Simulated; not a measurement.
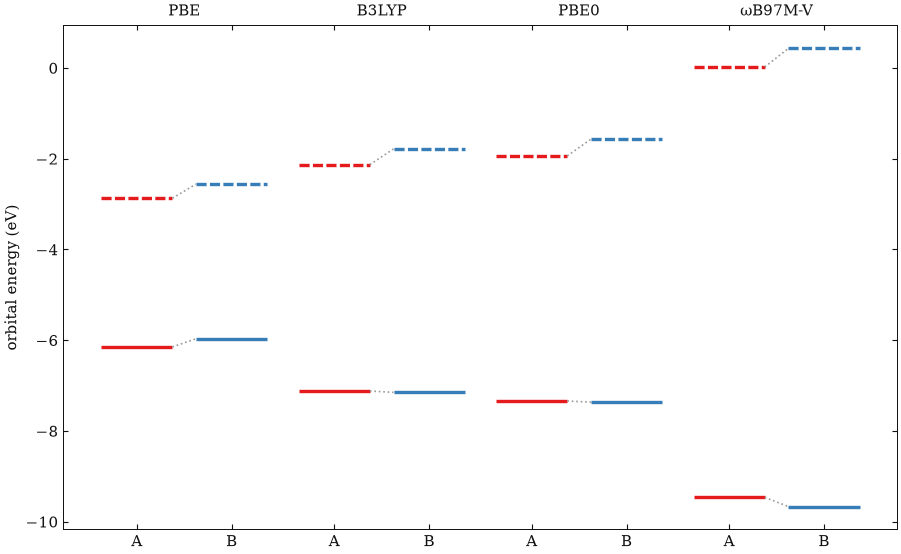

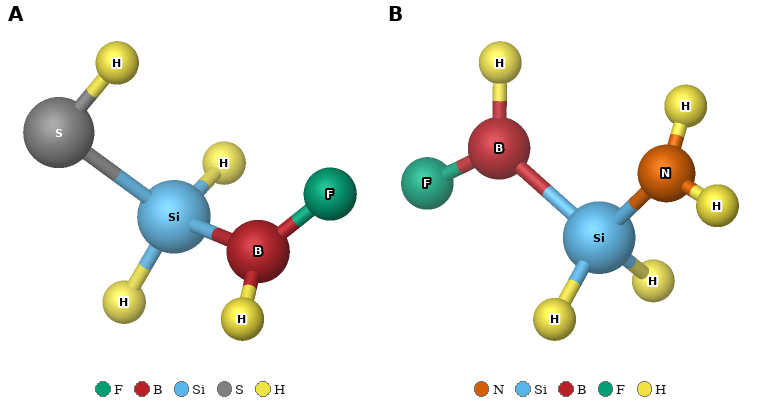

One change: A, BSiH₄SF (SMILES FB[SiH2]S), becomes B, BSiNH₅F (SMILES N[SiH2]BF). SH on Si is replaced by NH₂. HOMO (solid) and LUMO (dashed) computed in def2-TZVPP at PBE0-D4/def2-TZVP geometries, both minima by their frequencies, gas phase. Empty levels above zero depend strongly on the basis.

What does the change do to HOMO and LUMO?

PBE: the HOMO rises by 0.18 eV, the LUMO rises by 0.31 eV, and the separation goes from 3.28 to 3.41 eV. B3LYP: the HOMO falls by 0.03 eV, the LUMO rises by 0.35 eV, and the separation goes from 4.99 to 5.37 eV. PBE0: the HOMO falls by 0.02 eV, the LUMO rises by 0.37 eV, and the separation goes from 5.40 to 5.80 eV. ωB97M-V: the HOMO falls by 0.20 eV, the LUMO rises by 0.41 eV, and the separation goes from 9.49 to 10.10 eV.

Do the functionals agree on the effect?

Not on every direction; the HOMO shift lies between −0.20 and 0.18 eV and the LUMO shift between 0.31 and 0.41 eV, while the separations themselves differ by up to 6.7 eV between functionals.

Note: one conformer of each flexible molecule.
